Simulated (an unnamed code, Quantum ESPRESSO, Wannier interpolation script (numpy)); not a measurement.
# 1 ML Cr on W(110), 1 substrate layers: intrinsic Hall effects

Aim: the intrinsic anomalous Hall and Nernst conductivities of 1 ML Cr on W(110), 1 substrate layers, and how far they are converged.

Method: PBE, plane waves, spinors with spin–orbit coupling; Wannier interpolation on the unnamed code's states.

## (1) Starting point

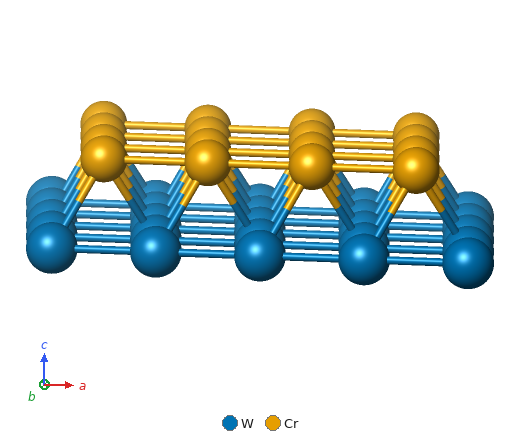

The cell as given, nearly edge on (tungsten blue, chromium orange). 4×4×1 cells are drawn. Some periodic images of atoms are drawn too.

The cell holds 2 atoms: 1 W and 1 Cr. Cell: a = 2.741 Å, b = 2.741 Å, c = 16.126 Å, α = 90.0°, β = 90.0°, γ = 109.5°. pseudomorphic film on a typed substrate lattice, hard-sphere layer spacings, unrelaxed, 14 A of vacuum. Vacuum lies along c.

As a file:

```cif
data_structure
_symmetry_space_group_name_H-M 'P 1'
_symmetry_Int_Tables_number 1
_cell_length_a 2.7407
_cell_length_b 2.7407
_cell_length_c 16.1262
_cell_angle_alpha 90.000
_cell_angle_beta 90.000
_cell_angle_gamma 109.471
_cell_volume 114.20
loop_
_atom_site_label
_atom_site_type_symbol
_atom_site_fract_x
_atom_site_fract_y
_atom_site_fract_z
_atom_site_occupancy
W1 W 0.00000 0.00000 0.43408 1
Cr2 Cr 0.50000 0.50000 0.56592 1
```

 

## (2) Self-consistent run

Anomalous and spin Hall currents need spin–orbit coupling here, so the states are spinors from the start. The run fixes the density and the energy scale for the windows of the Wannier step. With the coupling on, the direction of the moments lowers the symmetry and decides which components may be finite. A path through the zone is solved too, as a test for the model.

Starting order: parallel moments, majority spin along (0.00, 0.00, 1.00).

Contents of input.yaml:

```yaml
crystal:
  lattice:
    - [1.582345, -2.237774, 0.0]
    - [1.582345, 2.237774, 0.0]
    - [0.0, 0.0, 16.126157]
  atoms:
    - { symbol: W, position: [0.0, 0.0, 0.434077] }
    - { symbol: Cr, position: [0.5, 0.5, 0.565923], spin: 2.5, spin_axis: [0.0, 0.0, 1.0] }
kpoints:
  mp_grid: { grid: [8, 8, 1] }
  band_path:
    path:
      - [0.0, 0.0, 0.0]
      - [0.5, -0.5, 0.0]
      - [0.6250000269, -0.3749999731, 0.0]
      - [0.3749999731, 0.3749999731, 0.0]
      - [0.0, 0.0, 0.0]
      - [0.5, 0.0, 0.0]
    npoints: 15
scf:
  occupations: { method: fermi_dirac, width: 0.05 }
  n_extra_bands: 26
  max_iter: 120
  lower_state_search: standard
hamiltonian:
  xc: pbe
  pseudopotentials: { kind: nc_fr }
magnetization:
  noncollinear: true
  spin_orbit: true
basis:
  ecutwfc: 1020.0
output:
  write_bands: true
  eigenvalues: true
checkpoint:
  write: ck
```

Launch:

```sh
$ dft run input.yaml --threads 2 --pin off --max-ram 6144MiB --backend cpu --events-out ev --progress --plain --runs-dir out
```

Numbers of over 12 decimals in the logs are rounded to 6 here.

What it wrote:

```text
Warning: basis.ecutwfc = 1020 eV is below the records' recommended 1278.935154 eV, and the density's cutoff is lower with it unless basis.ecutrho_ratio is high enough to keep the records' density cutoff: compare with a run at a higher cutoff
scf.n_extra_bands = 26 over 28 filled bands (N_el = 28.0): the run solves 54 bands
Engine: dft, aarch64-unknown-linux-gnu
Pseudopotentials: kind: nc_fr
Pseudopotential: W, nc_fr, valence charge 14, recommended cutoff 1006.821291 eV (normal), W.nc_fr.paw (PseudoDojo's, or run here from an input of PseudoDojo's: the run reads no file of this project's for it)
Pseudopotential: Cr, nc_fr, valence charge 14, recommended cutoff 1278.935154 eV (normal), Cr.nc_fr.paw (PseudoDojo's, or run here from an input of PseudoDojo's: the run reads no file of this project's for it)
Functional definition: PBE
  parameter kappa = 0.804
  parameter beta = 0.066725
  exchange = pbe_x(kappa = kappa, mu = beta*pi^2/3)
  correlation = pbe_c(beta = beta)
Crystal: 2 atoms, lattice volume = 114.203 Å³
Basis set: ecut = 1020 eV, 8421 PW (Γ)
Bands: 54, of which v1, the nominal top of the filled ones, is band 28 counted from 1 (27 counted from 0)
Symmetry: 2 space group operations + 2 with time reversal
Magnetic group: BNS 35.168 (UNI 266), of the structure as read, at distance tolerance 4.9e-5 Å
k-points: 21 of 64 (time reversal used)
Projection manifold: j_resolved (fully-relativistic pseudo-atomic orbitals)
Non-local potential: W, projectors of the file, l = 0: 2, l = 1: 4, l = 2: 4, l = 3: 4
Non-local potential: Cr, projectors of the file, l = 0: 2, l = 1: 4, l = 2: 4
Initial density: superposition of atomic densities (neutral atoms: chi_scale 0, normalization atom)
Starting moments: Σ|m| = 2.5 μB on 1 of 2 sites
Initial wavefunctions: pseudopotential atomic-orbital guess
Functional: x = pbe(κ = 0.804, μ = 0.219515), c = pbe(β = 0.066725)
SCF iter   1: F=—  HF=-4490.158514 eV  |F-HF|=—  |Δ(HF+E_count)|=         —  Δρ=1.39e-1  dr2=6.72e1  dr2_m=2.27e0  ethr=3.10e-3  |M|=1.31e0 ∫|m|=1.69e0 μB  |m|>n=1.2e-1 m-floor=1.2e-1 τ_xc=0.0e0 mc-row=1.2e-1  β_m=0.30  ⟨swp⟩=11.7  Hψ=8568  notcnv=0  defer=192
preconditioner: auto → none  [metal: Δε(μ)=0.045 eV  Ē_g=8.838 eV  σ=0.050 eV  W_gap=0.21  n_scr=10 (ndim 8)  ℏωp=12.0 eV  f_vac=0.598  D(μ)=2.00/eV (n_scr^D=8)  sad-step TF]
SCF iter   2: F=—  HF=-4488.639709 eV  |F-HF|=—  |Δ(HF+E_count)|=    1.52e0  Δρ=1.23e-1  dr2=5.59e1  dr2_m=2.66e-1  ethr=3.10e-3  |M|=2.09e0 ∫|m|=2.48e0 μB  |m|>n=4.3e-2 m-floor=4.4e-2 τ_xc=3.3e-3 mc-row=4.4e-2 uncertified=281  β_m=1.00  ⟨swp⟩=4.2  Hψ=2811  notcnv=0  defer=304
SCF iter   3: F=—  HF=-4487.251562 eV  |F-HF|=—  |Δ(HF+E_count)|=    1.39e0  Δρ=6.60e-2  dr2=1.99e1  dr2_m=3.28e-1  ethr=3.10e-3  |M|=1.62e0 ∫|m|=2.09e0 μB  |m|>n=4.4e-2 m-floor=4.4e-2 τ_xc=2.3e-3 mc-row=4.4e-2 uncertified=10875  β_m=0.30  ⟨swp⟩=4.1  Hψ=2523  notcnv=0  defer=305
SCF iter   4: F=—  HF=-4486.490525 eV  |F-HF|=—  |Δ(HF+E_count)|=   7.61e-1  Δρ=1.71e-2  dr2=3.87e-1  dr2_m=2.79e-2  ethr=3.10e-3  |M|=1.91e0 ∫|m|=2.39e0 μB  |m|>n=4.3e-2 m-floor=7.8e-2 τ_xc=5.1e-3 mc-row=7.8e-2 uncertified=8039  β_m=1.00  ⟨swp⟩=3.2  Hψ=1849  notcnv=0  defer=308
SCF iter   5: F=—  HF=-4486.481106 eV  |F-HF|=—  |Δ(HF+E_count)|=   9.42e-3  Δρ=8.33e-3  dr2=4.82e-1  dr2_m=1.18e-2  ethr=1.38e-3  |M|=2.03e0 ∫|m|=2.54e0 μB  |m|>n=1.2e-5 m-floor=1.2e-5 τ_xc=8.7e-3 mc-row=1.2e-5 uncertified=15471  β_m=1.00  ⟨swp⟩=2.1  Hψ=1410  notcnv=0  defer=310
SCF iter   6: F=—  HF=-4486.489138 eV  |F-HF|=—  |Δ(HF+E_count)|=   8.03e-3  Δρ=1.04e-2  dr2=5.20e-1  dr2_m=1.64e-2  ethr=1.38e-3  |M|=2.15e0 ∫|m|=2.68e0 μB  |m|>n=1.2e-5 m-floor=1.2e-5 τ_xc=1.3e-2 mc-row=1.2e-5 uncertified=10010  β_m=1.00  ⟨swp⟩=1.7  Hψ=1049  notcnv=0  defer=310
SCF iter   7: F=—  HF=-4486.478493 eV  |F-HF|=—  |Δ(HF+E_count)|=   1.06e-2  Δρ=4.70e-3  dr2=3.39e-2  dr2_m=5.96e-3  ethr=1.38e-3  |M|=2.22e0 ∫|m|=2.77e0 μB  |m|>n=1.2e-5 m-floor=1.2e-5 τ_xc=1.6e-2 mc-row=1.2e-5 uncertified=9770  β_m=1.00  ⟨swp⟩=1.1  Hψ=1144  notcnv=0  defer=310
SCF iter   8: F=—  HF=-4486.481979 eV  |F-HF|=—  |Δ(HF+E_count)|=   3.49e-3  Δρ=4.06e-3  dr2=1.91e-3  dr2_m=4.46e-3  ethr=1.21e-4  |M|=2.30e0 ∫|m|=2.87e0 μB  |m|>n=0.0e0 m-floor=0.0e0 τ_xc=2.0e-2 mc-row=0.0e0 uncertified=17391  β_m=1.00  ⟨swp⟩=2.0  Hψ=1244  notcnv=0  defer=320
SCF iter   9: F=—  HF=-4486.485267 eV  |F-HF|=—  |Δ(HF+E_count)|=   3.29e-3  Δρ=4.83e-3  dr2=3.55e-3  dr2_m=6.22e-3  ethr=6.82e-6  |M|=2.38e0 ∫|m|=2.97e0 μB  |m|>n=0.0e0 m-floor=0.0e0 τ_xc=2.2e-2 mc-row=0.0e0 uncertified=23641  β_m=1.00  ⟨swp⟩=2.1  Hψ=1329  notcnv=0  defer=320
SCF iter  10: F=—  HF=-4486.487740 eV  |F-HF|=—  |Δ(HF+E_count)|=   2.47e-3  Δρ=3.30e-3  dr2=1.29e-3  dr2_m=2.92e-3  ethr=6.82e-6  |M|=2.43e0 ∫|m|=3.04e0 μB  |m|>n=0.0e0 m-floor=0.0e0 τ_xc=2.5e-2 mc-row=0.0e0 uncertified=16447  β_m=1.00  ⟨swp⟩=2.4  Hψ=1415  notcnv=0  defer=316
[...]
spin-set hold released at iteration 11 (site moments contracting): the magnetisation degrees of freedom join the quasi-Newton model from the next iteration; the mixer history was flushed
[...]
SCF iter  21: F=—  HF=-4486.494155 eV  |F-HF|=—  |Δ(HF+E_count)|=   1.80e-5  Δρ=1.64e-4  dr2=8.22e-6  dr2_m=1.34e-5  ethr=2.47e-7  |M|=2.73e0 ∫|m|=3.39e0 μB  |m|>n=0.0e0 m-floor=0.0e0 τ_xc=4.7e-2 mc-row=0.0e0 uncertified=3049  β_m=0.78  ⟨swp⟩=2.0  Hψ=1031  notcnv=0  defer=313
SCF iter  22: F=—  HF=-4486.494177 eV  |F-HF|=—  |Δ(HF+E_count)|=   2.15e-5  Δρ=1.60e-4  dr2=3.38e-5  dr2_m=8.76e-6  ethr=2.94e-8  |M|=2.74e0 ∫|m|=3.40e0 μB  |m|>n=0.0e0 m-floor=0.0e0 τ_xc=4.4e-2 mc-row=0.0e0 uncertified=2461  β_m=0.71  ⟨swp⟩=2.7  Hψ=1480  notcnv=0  defer=313
SCF iter  23: F=—  HF=-4486.494178 eV  |F-HF|=—  |Δ(HF+E_count)|=   8.55e-7  Δρ=1.09e-4  dr2=1.87e-5  dr2_m=4.24e-6  ethr=2.94e-8  |M|=2.75e0 ∫|m|=3.41e0 μB  |m|>n=0.0e0 m-floor=1.2e-5 τ_xc=4.4e-2 mc-row=1.2e-5 uncertified=3491  β_m=0.61  ⟨swp⟩=3.0  Hψ=1503  notcnv=0  defer=313
SCF iter  24: F=—  HF=-4486.494178 eV  |F-HF|=—  |Δ(HF+E_count)|=   4.17e-7  Δρ=4.29e-5  dr2=5.82e-7  dr2_m=7.93e-7  ethr=2.94e-8  |M|=2.75e0 ∫|m|=3.41e0 μB  |m|>n=0.0e0 m-floor=0.0e0 τ_xc=4.2e-2 mc-row=0.0e0 uncertified=1749  β_m=0.73  ⟨swp⟩=2.1  Hψ=1110  notcnv=0  defer=313
SCF iter  25: F=—  HF=-4486.494180 eV  |F-HF|=—  |Δ(HF+E_count)|=   2.12e-6  Δρ=6.90e-5  dr2=4.45e-5  dr2_m=3.16e-7  ethr=2.08e-9  |M|=2.74e0 ∫|m|=3.40e0 μB  |m|>n=0.0e0 m-floor=0.0e0 τ_xc=4.2e-2 mc-row=0.0e0 uncertified=806  β_m=0.73  ⟨swp⟩=3.0  Hψ=1656  notcnv=0  defer=313
SCF iter  26: F=—  HF=-4486.494179 eV  |F-HF|=—  |Δ(HF+E_count)|=   1.30e-6  Δρ=1.86e-5  dr2=2.22e-6  dr2_m=5.99e-8  ethr=2.08e-9  |M|=2.74e0 ∫|m|=3.40e0 μB  |m|>n=0.0e0 m-floor=0.0e0 τ_xc=4.1e-2 mc-row=0.0e0 uncertified=678  β_m=0.82  ⟨swp⟩=2.1  Hψ=1155  notcnv=0  defer=313
SCF iter  27: F=—  HF=-4486.494179 eV  |F-HF|=—  |Δ(HF+E_count)|=   2.84e-9  Δρ=8.05e-6  dr2=4.06e-7  dr2_m=1.48e-8  ethr=2.08e-9  |M|=2.74e0 ∫|m|=3.40e0 μB  |m|>n=0.0e0 m-floor=0.0e0 τ_xc=4.1e-2 mc-row=0.0e0 uncertified=706  β_m=0.66  ⟨swp⟩=2.1  Hψ=1127  notcnv=0  defer=313
iter 28 met the thresholds in force, and the SCF goes on: an eigenvalue changes by 0.84 meV, over its tolerance of 0.50 meV (output.eigenvalues, Limitations)
SCF iter  28: F=-4486.494179 eV  HF=-4486.494179 eV  |F-HF|=1.67e-8  |Δ(HF+E_count)|=   2.36e-8  Δρ=4.66e-6  dr2=2.40e-8  dr2_m=9.27e-9  ethr=3.57e-10  |M|=2.74e0 ∫|m|=3.40e0 μB  |m|>n=0.0e0 m-floor=0.0e0 τ_xc=4.1e-2 mc-row=0.0e0 uncertified=653  β_m=0.68  ⟨swp⟩=17.3  Hψ=7560  notcnv=0
SCF iter  29: F=-4486.494179 eV  HF=-4486.494179 eV  |F-HF|=1.36e-9  |Δ(HF+E_count)|=   3.53e-9  Δρ=1.85e-6  dr2=2.46e-9  dr2_m=1.86e-9  ethr=8.59e-11  |M|=2.74e0 ∫|m|=3.40e0 μB  |m|>n=0.0e0 m-floor=0.0e0 τ_xc=4.1e-2 mc-row=0.0e0 uncertified=653  ⟨swp⟩=3.0  Hψ=3660  notcnv=0
SCF 1 converged in 29 iterations: F = -4486.494179 eV  dr2 = 2.46e-9
NSCF: frozen V_eff on 76 k-points
SCF converged after 29 iterations
an eigenvalue changed by more than its tolerance at an iteration that met the thresholds in force, so the SCF went on 1 time: the last check found none over its tolerance
Magnetization: |M| = 2.7447 μB,  M = (+0.0000, -0.0000, +2.7447) μB
Absolute magnetization: 3.4048 μB (∫|m|)
  site 0: m = (-0.0000, -0.0000, -0.2263) μB, |m| = 0.2263 μB  (R = 1.09 Å)
  site 1: m = (+0.0000, -0.0000, +2.6339) μB, |m| = 2.6339 μB  (R = 1.09 Å)
Free energy (F): -4486.494179 eV
Harris-Foulkes:  -4486.494179 eV  (|F-HF|=1.36e-9)
Internal energy: -4486.465827 eV  (E = F + TS)
E sigma→0 (E₀):  -4486.480003 eV
Entropy (-TS):   -0.028352 eV (-14.176 meV/atom)
Fermi energy:    1.969331 eV
--- Per-component energies (eV) ---
  E_band       = -746.234440
  E_kinetic    = 1608.404910
  E_local      = -18387.881983  (includes V_loc(G=0)·N_el)
  E_nonlocal   = 160.519924
  E_hartree    = 8272.590000
  E_xc         = -808.695098
  E_vxc        = -672.454470  (∫ρ·V_xc dr)
  E_ewald      = 4668.596420
  E_smearing   = -0.028352  (= −TS)
  E_closure    = 0.000000  (closes the sum)
  Σ components = -4486.494179   (vs F -4486.494179, Δ=0.00e0)
--- Band table (eV; the first three rows and the last of 21) ---
  k-point 0: bands = [... 24 lower, 0.9425, 1.0357, 1.1635, 1.7231, 1.8389, 2.3397, 2.4035, 2.4709, ... 22 higher]
  k-point 1: bands = [... 24 lower, 0.8361, 0.9799, 1.4227, 1.4947, 1.9852, 2.1699, 2.3494, 2.3873, ... 22 higher]
  k-point 2: bands = [... 24 lower, 0.5385, 0.6599, 1.6250, 1.7281, 1.7995, 1.9916, 2.2090, 3.0022, ... 22 higher]
  k-point 20: bands = [... 24 lower, 1.1953, 1.7995, 2.7209, 2.8432, 3.3602, 3.8943, 3.9479, 3.9764, ... 22 higher]
```

Wall time 4.3 min (2 threads of Arm Neoverse V2, shared host); peak memory 1.8 GiB.

Read from the output:

```yaml
fermi_energy: 1.969 eV
magnetization: 2.745 μB
```

Spin moment about the atom, smooth weight 0.5 Å wide by atom:

| atom | x (μB) | y (μB) | z (μB) | size |
| --- | --- | --- | --- | --- |
| W1 | 0.00 | 0.00 | -0.19 | 0.19 |
| Cr2 | 0.00 | 0.00 | 2.49 | 2.49 |

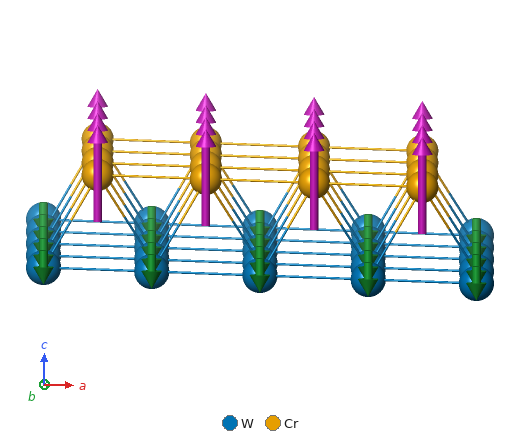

Spin moment about the atom, smooth weight 0.5 Å wide as arrows, the longest 2.49 μB. Each arrow also spans its atom, so small moments look longer than they are. The two directions have two colours. 4×4×1 cells are drawn. Some periodic images of atoms are drawn too.

The run ends ferromagnetic, in the typed pattern.

The cutoff lies under the one recommended for these potentials, to save time; total energies need not be converged at it.

## (3) Overlaps and projections

Hall sums need up to millions of k-points, far too many to solve directly. Wannier functions carry the Hamiltonian from a coarse mesh to any point. States in the frozen window are kept exactly on the mesh, and the wide outer window gives the s and p orbitals states to project on.

Trial orbitals: W 6s, W 6p, W 5d, Cr 4s, Cr 4p and Cr 3d (36 spinor functions). The windows are counted from the Fermi energy of the run before: outer to 38.0 eV above it, frozen to 3.0 eV.

input.yaml, the sections that differ from step 2:

```yaml
kpoints:
  mp_grid: { grid: [8, 8, 1] }
checkpoint:
  read: ck
  post_process_only: true
output:
  wannier:
    kmesh: [5, 5, 1]
    projections:
      - { species: W, l: s, shell: 6 }
      - { species: W, l: p, shell: 6 }
      - { species: W, l: d, shell: 5 }
      - { species: Cr, l: s, shell: 4 }
      - { species: Cr, l: p, shell: 4 }
      - { species: Cr, l: d, shell: 3 }
    seedname: w
    disentanglement: { window: [-5.33, 39.97], frozen_window: [-5.33, 4.97] }
# crystal, scf, hamiltonian, magnetization, basis: as in step 2
```

What it wrote:

```text
[...]
W: the file doesn't list 6p, so it is added from the neutral free atom
Cr: the file doesn't list 4p, so it is added from the neutral free atom
[...]
Crystal: 2 atoms, lattice volume = 114.203 Å³
Basis set: ecut = 1020 eV, 8421 PW (Γ)
Bands: 54, of which v1, the nominal top of the filled ones, is band 28 counted from 1 (27 counted from 0)
Symmetry: 2 space group operations + 2 with time reversal
[...]
k-points: 21 of 64 (time reversal used)
Projection manifold: j_resolved (fully-relativistic pseudo-atomic orbitals)
[...]
Stability of the state it starts from, as read at its close in the noncollinear treatment: not read negative (Ritz values of 1 − χ₀K, real part plus size of imaginary part, from 0.19 to 0.26, by the mixing steps under the symmetry group of the SCF that read it, where an eigenvalue check first deferred convergence)
Starting moments: Σ|m| = 2.5 μB on 1 of 2 sites; this step starts from the density that it was given
[...]
NSCF: frozen V_eff on 21 k-points
SCF 1: post-processed at a frozen density
[...]
WARN: eigensolver did not converge (k=6): 1 band(s) unlocked after 2 eigensolves, warm-restarted (20 sweeps on the last) at ethr=2.77e-12 eV (storage-precision floor; scheduled 1.00e-12 eV) (lowest unlocked band 53, counted from 0; max residual 4.57e-5 eV among the unlocked bands, 4.57e-5 eV over every band; other slots of this pass that fall short are told together in one closing line; warning suppressed until the next SCF loop or pass starts)
WARN: eigensolver did not converge in 2 slots of this pass, the one above among them; of largest residual over every band (k=9): 2 band(s) unlocked (lowest unlocked band 52, counted from 0; max residual 1.18e-3 eV among the unlocked bands, 1.18e-3 eV over every band); of lowest unlocked band (k=9): band 52
the Wannier pass solved 11 of the 25 points of its mesh, and has the states at the others by symmetry: states obtained by the crystal's operations at points that were solved too leave a residual of 5.75e-13 eV (read by the count's bands and the next), within 1.67e-5 eV
[...]
post-processed at a frozen density (a non-self-consistent diagonalisation pass)
Frozen density: held to its close (this run's Kohn–Sham map moves it by 1.001 times the closing residual that it is held to, a close tighter than 2.5e-8 e/Å³ being held as that figure; up to 4 times is held)
Magnetization: |M| = 2.7447 μB,  M = (+0.0000, -0.0000, +2.7447) μB
Absolute magnetization: 3.4048 μB (∫|m|)
  site 0: m = (+0.0000, +0.0000, -0.2263) μB, |m| = 0.2263 μB  (R = 1.09 Å)
  site 1: m = (-0.0000, +0.0000, +2.6339) μB, |m| = 2.6339 μB  (R = 1.09 Å)
Free energy (F): -4486.494179 eV
[...]
Internal energy: -4486.465827 eV  (E = F + TS)
E sigma→0 (E₀):  -4486.480003 eV
Entropy (-TS):   -0.028352 eV (-14.176 meV/atom)
Fermi energy:    1.969331 eV
[...]
--- Band table (eV; the first three rows and the last of 21) ---
  k-point 0: bands = [... 24 lower, 0.9425, 1.0357, 1.1635, 1.7231, 1.8389, 2.3397, 2.4035, 2.4709, ... 22 higher]
  k-point 1: bands = [... 24 lower, 0.8361, 0.9799, 1.4227, 1.4947, 1.9852, 2.1699, 2.3494, 2.3873, ... 22 higher]
  k-point 2: bands = [... 24 lower, 0.5385, 0.6599, 1.6250, 1.7281, 1.7995, 1.9916, 2.2090, 3.0022, ... 22 higher]
  k-point 20: bands = [... 24 lower, 1.1953, 1.7995, 2.7209, 2.8432, 3.3602, 3.8943, 3.9479, 3.9764, ... 22 higher]
```

It took 12 min on 2 threads; peak memory 2.6 GiB; 24 min of CPU time.

The run warns that some states missed the solver's threshold; the test on the path below shows whether that reached the model.

The run wrote the overlaps, projections and energies for the next step.

(Part 1 of 2 ends here.)

[Logs and program files are shortened in this print: banners, set-up blocks, solver, clock and traceback lines can be left out without a mark of their own.]

[Logs are printed without paths, hosts, clocks, repeated set-up lines and the standing remarks that a program may print on its own settings, such as how far it seeks lower states.]

[Hosts, paths, dates, database ids (printed as entryN), source tags and the programs' standing remarks are cut or masked in the printed files.]

[Where a cell is said to come from a database of computed structures, the database is the Materials Project.]

[Lattice constants of own cells that a recipe calls measured were typed without a cited source.]

[This study's Quantum ESPRESSO runs used version 7.5.]
